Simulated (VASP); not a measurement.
# Ti2CF2 MXene monolayer in VASP, part 3 of 3

Aim: model Ti2CF2 MXene monolayer by a slab and find how far its highest filled level lies below the vacuum.

VASP 6.6.1; PBE with D3(BJ), no spin polarisation; plane waves and PAW (F, Ti, C).

So far. Step 3 (Potential and states of the slab): The vacuum level lies 4.97 eV above the Fermi level at the upper face; both faces agree, as the slab has next to no dipole. Step 4 (The slab in a field, field -0.1): Energy at zero smearing: -40.27427 eV.

### 5. The slab in a field, field 0.1

The input, INCAR:

```
SYSTEM = Ti2CF2
PREC = Normal
ENCUT = 520
EDIFF = 1E-06
NELM = 120
ISMEAR = -1
SIGMA = 0.05
LREAL = .FALSE.
ALGO = Fast
GGA = PE
IVDW = 12
NBANDS = 19
LASPH = .TRUE.
LORBIT = 11
LWAVE = .FALSE.
LCHARG = .FALSE.
KPAR = 2
IDIPOL = 3
LDIPOL = .TRUE.
DIPOL = 0.5 0.5 0.5
EFIELD = 0.1
LVHAR = .TRUE.
```

The input, POSCAR:

```
Ti2CF2
1.0
    3.0327463367      0.0000000000      0.0000000000
   -1.5163731683      2.6264353708      0.0000000000
    0.0000000000      0.0000000000     22.2755009081
F Ti C
2 2 1
Direct
    0.3333333333      0.6666666667      0.3923813106
    0.6666666667      0.3333333333      0.6076186894
    0.6666666667      0.3333333333      0.4484502217
    0.3333333333      0.6666666667      0.5515497783
    0.0000000000      0.0000000000      0.5000000000
```

The input, KPOINTS:

```
Automatic mesh
0
Gamma
12 12 1
0 0 0
```

The projector-augmented-wave data sets are F, Ti and C (PBE family, release 64).

Launch:

```sh
> mpirun -np 2 vasp_std
```

The program printed:

```text
[... set-up lines as in an earlier step ...]
 entering main loop
       N       E                     dE             d eps       ncg     rms          rms(c)
DAV:   1     0.312478894206E+03    0.31248E+03   -0.10106E+04   722   0.110E+03
DAV:   2     0.149439856922E+02   -0.29753E+03   -0.28864E+03  1095   0.265E+02
DAV:   3    -0.471461874278E+02   -0.62090E+02   -0.61503E+02   832   0.155E+02
DAV:   4    -0.496596210773E+02   -0.25134E+01   -0.25101E+01   928   0.384E+01
DAV:   5    -0.497122797610E+02   -0.52659E-01   -0.52642E-01  1031   0.522E+00    0.326E+01
RMM:   6    -0.387032720921E+02    0.11009E+02   -0.49257E+01   812   0.445E+01    0.445E+00
RMM:   7    -0.391771386073E+02   -0.47387E+00   -0.74025E+00   866   0.203E+01    0.789E+00
RMM:   8    -0.394353789546E+02   -0.25824E+00   -0.24099E+00   986   0.737E+00    0.731E+00
RMM:   9    -0.434836648768E+02   -0.40483E+01   -0.21093E+01  1277   0.237E+01    0.144E+01
RMM:  10    -0.429994875360E+02    0.48418E+00   -0.55176E-01   986   0.447E+00    0.137E+01
RMM:  11    -0.419169165889E+02    0.10826E+01   -0.56985E-01   937   0.391E+00    0.132E+01
RMM:  12    -0.418436242503E+02    0.73292E-01   -0.82622E-02  1005   0.160E+00    0.132E+01
RMM:  13    -0.403355214968E+02    0.15081E+01   -0.21832E+00  1271   0.772E+00    0.844E+00
RMM:  14    -0.398400886182E+02    0.49543E+00   -0.65349E-01  1172   0.419E+00    0.622E+00
RMM:  15    -0.397630655377E+02    0.77023E-01   -0.51450E-02  1094   0.147E+00    0.577E+00
RMM:  16    -0.394246325231E+02    0.33843E+00   -0.52221E-01  1250   0.382E+00    0.362E+00
RMM:  17    -0.393513297610E+02    0.73303E-01   -0.78782E-02  1122   0.141E+00    0.302E+00
RMM:  18    -0.392052957856E+02    0.14603E+00   -0.44602E-01  1276   0.364E+00    0.116E+00
RMM:  19    -0.391842561777E+02    0.21040E-01   -0.16024E-01  1210   0.223E+00    0.156E-01
RMM:  20    -0.391846310956E+02   -0.37492E-03   -0.35223E-03  1033   0.357E-01    0.121E-01
RMM:  21    -0.391852408500E+02   -0.60975E-03   -0.11053E-02  1044   0.606E-01    0.165E-01
RMM:  22    -0.391854070992E+02   -0.16625E-03   -0.11221E-03  1071   0.196E-01    0.164E-01
RMM:  23    -0.391854646762E+02   -0.57577E-04   -0.15070E-04  1016   0.676E-02    0.169E-01
RMM:  24    -0.391854483874E+02    0.16289E-04   -0.43958E-05   987   0.435E-02    0.164E-01
RMM:  25    -0.391851741513E+02    0.27424E-03   -0.51188E-04  1100   0.124E-01    0.104E-01
RMM:  26    -0.391850801612E+02    0.93990E-04   -0.17807E-04   972   0.782E-02    0.726E-02
RMM:  27    -0.391850326202E+02    0.47541E-04   -0.11534E-04   985   0.589E-02    0.488E-02
RMM:  28    -0.391850016382E+02    0.30982E-04   -0.12806E-04  1001   0.627E-02    0.177E-02
RMM:  29    -0.391849984235E+02    0.32148E-05   -0.18638E-05   917   0.278E-02    0.925E-03
RMM:  30    -0.391849981226E+02    0.30088E-06   -0.55264E-06   698   0.141E-02
   1 F= -.40283059E+02 E0= -.40274267E+02  d E =-.175855E-01
```

It took 29 s on 2 MPI ranks of Intel Xeon 6975P-C (Granite Rapids), shared host; peak memory 0.47 GiB; 51 s of CPU time.

Parts of OUTCAR (step 5):

```text
   NELECT =      26.0000    total number of electrons

 dipolmoment           0.000000      0.000000      0.022101 electrons x Angstroem

 E-fermi :  -2.1672

 k-point     1 :       0.0000    0.0000    0.0000
  band No.  band energies     occupation
    ...
     10      -5.9260      2.00000
     11      -4.7330      2.00000
     12      -4.7330      2.00000
     13      -2.2371      1.60355
     14      -2.2371      1.60355
     15      -2.0295      0.11964
     16      -0.6602      0.00000
     17      -0.6590      0.00000
     18      -0.5964      0.00000
     19      -0.0360      0.00000

 Edisp (eV)   -1.09806

  Total       0.01130     0.01130    -0.09633     0.00000    -0.00000    -0.00000
  in kB       0.10202     0.10202    -0.86988     0.00000    -0.00000    -0.00000
  external pressure =       -0.22 kB  Pullay stress =        0.00 kB

 POSITION                                       TOTAL-FORCE (eV/Angst)
 -----------------------------------------------------------------------------------
     -0.00000      1.75096      8.74049         0.000000     -0.000000      0.036319
      1.51637      0.87548     13.53501        -0.000000      0.000000      0.034173
      1.51637      0.87548      9.98945         0.000000     -0.000000     -0.041967
     -0.00000      1.75096     12.28605        -0.000000      0.000000     -0.037613
      0.00000      0.00000     11.13775        -0.000000      0.000000      0.009089
 -----------------------------------------------------------------------------------
    total drift:                                0.000000      0.000000      0.000115

  FREE ENERGIE OF THE ION-ELECTRON SYSTEM (eV)
  ---------------------------------------------------
  free  energy   TOTEN  =       -40.2830593159 eV

  energy  without entropy=      -40.2654738633  energy(sigma->0) =      -40.27426659

 vacuum level on the upper side and lower side of the slab         1.980         3.635

[... 8 parts as in an earlier step ...]

[... 9 further parts left out ...]
```

Numbers from this step:

```
electronic cycles : 30
Fermi energy      : -2.167 eV
dipole moment     : 0, 0, 0.02210 e·Å
```

The planar average of the electrostatic potential oscillates, so the rows of the table below give means over windows of 2 Å about each position, cut where the curve ends. Its maxima inside the range that stand out by 2 % of the span (Å: eV): 0.4: 5.80, 9.4: -4.43, 10.4: -5.25, 11.1: -8.04, 11.8: -5.25, 12.9: -4.47, 15.3: 4.79. Its minima: 8.9: -6.87, 10.0: -5.73, 11.0: -8.33, 11.3: -8.33, 12.3: -5.74, 13.3: -6.93, 21.9: 4.15.

Zero at the Fermi level. Table of planar average of the electrostatic potential by height; means over each step:

| height (Å) | planar average of the electrostatic potential (eV) |
| --- | --- |
| 0 | 5.68 |
| 2 | 5.64 |
| 4 | 5.44 |
| 6 | 5.23 |
| 8 | 1.13 |
| 10 | -5.82 |
| 12 | -6.16 |
| 14 | -0.494 |
| 16 | 4.73 |
| 18 | 4.54 |
| 20 | 4.34 |
| 22 | 4.22 |

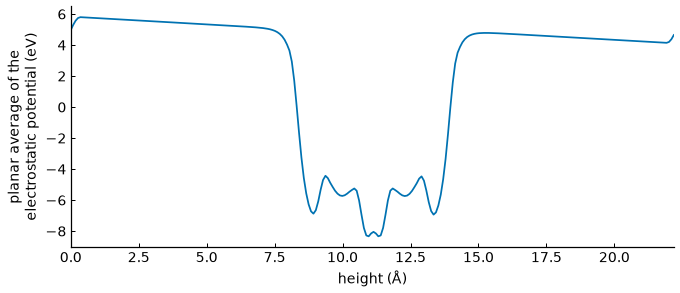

Planar average of the electrostatic potential against height.

Energy at zero smearing: -40.27427 eV.

### 6. Derived quantities

This step: slab, PBE + D3(BJ); plane waves and PAW (VASP 6.6.1).

No new run; the numbers come from the runs before.

This step gave:

| Item | Value |
| --- | --- |
| polarisability per area of the slab or monolayer | 0.3995 Å |

VASP counts both for electrons: a positive EFIELD is a field along -c, and a positive dipole, in electrons times A, points along -c. Field, by row:

| EFIELD (eV/Å) | dipole along z (e Å) | energy change (eV) |
| --- | --- | --- |
| -0.1 | -0.0221 | -0.001106 |
| 0 | 0 | 0 |
| 0.1 | 0.0221 | -0.001106 |

The polarisability is the slope of the dipole against the field, as a volume for each unit of area.

### 7. Slab, other settings: ISMEAR = 1 and SIGMA = 0.02

This step: PBE with D3(BJ), no spin polarisation; plane waves and PAW (F, Ti, C) (VASP 6.6.1).

The run is repeated with some settings moved, to see what they change.

INCAR: that of step 5 with these lines changed.

```diff
@@ -5,4 +5,4 @@
 NELM = 120
-ISMEAR = -1
-SIGMA = 0.05
+ISMEAR = 1
+SIGMA = 0.02
 LREAL = .FALSE.
@@ -20,3 +20,3 @@
 DIPOL = 0.5 0.5 0.5
-EFIELD = 0.1
 LVHAR = .TRUE.
+LVACPOTAV = .TRUE.
```

POSCAR is that of step 5.

KPOINTS is that of step 5.

Launch:

```sh
> mpirun -np 2 vasp_std
```

The program printed:

```text
[... set-up lines as in an earlier step ...]
 entering main loop
       N       E                     dE             d eps       ncg     rms          rms(c)
DAV:   1     0.312882868187E+03    0.31288E+03   -0.10105E+04   722   0.110E+03
DAV:   2     0.145775174095E+02   -0.29831E+03   -0.28895E+03  1095   0.265E+02
DAV:   3    -0.471520286935E+02   -0.61730E+02   -0.61139E+02   827   0.155E+02
DAV:   4    -0.496472016937E+02   -0.24952E+01   -0.24925E+01   951   0.380E+01
DAV:   5    -0.496977842768E+02   -0.50583E-01   -0.50568E-01  1052   0.495E+00    0.326E+01
RMM:   6    -0.386818400368E+02    0.11016E+02   -0.49112E+01   804   0.445E+01    0.439E+00
RMM:   7    -0.391224114322E+02   -0.44057E+00   -0.72941E+00   868   0.201E+01    0.785E+00
RMM:   8    -0.394788353335E+02   -0.35642E+00   -0.25571E+00   958   0.770E+00    0.938E+00
RMM:   9    -0.403331923793E+02   -0.85436E+00   -0.58341E+00  1089   0.126E+01    0.736E+00
RMM:  10    -0.396401611720E+02    0.69303E+00   -0.78640E-01   865   0.578E+00    0.484E+00
RMM:  11    -0.392294093735E+02    0.41075E+00   -0.15744E+00   923   0.565E+00    0.215E+00
RMM:  12    -0.392254117384E+02    0.39976E-02   -0.76714E-02   947   0.193E+00    0.186E+00
RMM:  13    -0.392250617058E+02    0.35003E-03   -0.21918E-02  1053   0.912E-01    0.165E+00
RMM:  14    -0.391729667801E+02    0.52095E-01   -0.31797E-01  1245   0.320E+00    0.350E-01
RMM:  15    -0.391729451984E+02    0.21582E-04   -0.25290E-02  1101   0.850E-01    0.185E-01
RMM:  16    -0.391730640127E+02   -0.11881E-03   -0.16985E-03   998   0.256E-01    0.172E-01
RMM:  17    -0.391751787533E+02   -0.21147E-02   -0.71370E-03  1044   0.450E-01    0.302E-01
RMM:  18    -0.391743571422E+02    0.82161E-03   -0.11537E-03   938   0.182E-01    0.266E-01
RMM:  19    -0.391737500682E+02    0.60707E-03   -0.27192E-03   986   0.215E-01    0.176E-01
RMM:  20    -0.391737066477E+02    0.43421E-04   -0.48687E-04   896   0.156E-01    0.110E-01
RMM:  21    -0.391736017002E+02    0.10495E-03   -0.21456E-03  1132   0.233E-01    0.143E-02
RMM:  22    -0.391736284985E+02   -0.26798E-04   -0.72710E-05   985   0.540E-02    0.163E-02
RMM:  23    -0.391736628251E+02   -0.34327E-04   -0.52155E-05   895   0.432E-02    0.211E-02
RMM:  24    -0.391736624615E+02    0.36355E-06   -0.96065E-06   835   0.233E-02
 [... a notice as in an earlier step ...]

   1 F= -.40271724E+02 E0= -.40271574E+02  d E =-.447549E-03
```

Run time: 24 s. Hardware: 2 MPI ranks; peak memory 0.47 GiB.

From OUTCAR (step 7):

```text
   NELECT =      26.0000    total number of electrons

 E-fermi :  -2.1644

 k-point     1 :       0.0000    0.0000    0.0000
  band No.  band energies     occupation
    ...
     10      -5.9242      2.00000
     11      -4.7313      2.00000
     12      -4.7312      2.00000
     13      -2.2385      2.00000
     14      -2.2385      2.00000
     15      -2.0297     -0.00000
     16      -0.6617      0.00000
     17      -0.6607      0.00000
     18      -0.5980      0.00000
     19      -0.0256      0.00000

 Edisp (eV)   -1.09806

  Total      -0.04654    -0.04654    -0.10080    -0.00000     0.00000    -0.00000
  in kB      -0.42021    -0.42021    -0.91019    -0.00000     0.00000    -0.00000
  external pressure =       -0.58 kB  Pullay stress =        0.00 kB

 POSITION                                       TOTAL-FORCE (eV/Angst)
 -----------------------------------------------------------------------------------
     -0.00000      1.75096      8.74049        -0.000000     -0.000000     -0.001083
      1.51637      0.87548     13.53501         0.000000      0.000000      0.001083
      1.51637      0.87548      9.98945        -0.000000      0.000000     -0.014674
     -0.00000      1.75096     12.28605         0.000000     -0.000000      0.014674
      0.00000      0.00000     11.13775         0.000000      0.000000      0.000000
 -----------------------------------------------------------------------------------
    total drift:                                0.000000      0.000000      0.000000

  FREE ENERGIE OF THE ION-ELECTRON SYSTEM (eV)
  ---------------------------------------------------
  free  energy   TOTEN  =       -40.2717236548 eV

  energy  without entropy=      -40.2712761061  energy(sigma->0) =      -40.27157447

[... 10 parts as in an earlier step ...]

[... 9 further parts left out ...]
```

Numbers from this step:

```yaml
electronic_cycles: 24
free_energy_toten: -40.27 eV
fermi_energy: -2.164 eV
dipole_moment: 0, 0, 0 e·Å
work_functions_of_the_upper_and_lower_face: 4.971, 4.971 eV
```

Settings moved on purpose: ISMEAR = 1 and SIGMA = 0.02.

Against the run that it repeats, NBANDS also differs.

Side by side:

```csv
quantity,this run,the run it repeats,difference
energy at zero smearing (eV),-40.272,-40.273,0.00159
free energy (TOTEN) (eV),-40.272,-40.282,0.0102
Fermi energy (eV),-2.1644,-2.1674,0.00300
electronic cycles,24,23,1
```

The total energy moves by 0.3 meV an atom.

### 8. What came out

- work function of the clean slab: 4.97 eV
- polarisability per area of the slab or monolayer: 0.400 Å

What this shows: The work function is 4.97 eV at both faces. The atom that ends on top (F) moved outwards by 0.26 Å, counted from the mean of all atoms.

[Lines on the potential files, build, host, timing and source positions are cut from VASP's logs without a mark.]

[Logs are printed without paths, hosts, clocks, repeated set-up lines and the standing remarks that a program may print on its own settings, such as how far it seeks lower states.]

[Hosts, paths, dates, database ids (printed as entryN), source tags and the programs' standing remarks are cut or masked in the printed files.]

[Runs that stopped without an error message from VASP are left out.]

[In band tables of VASP the shares of atoms and orbitals are scaled to a sum of 1 inside the atoms' spheres.]
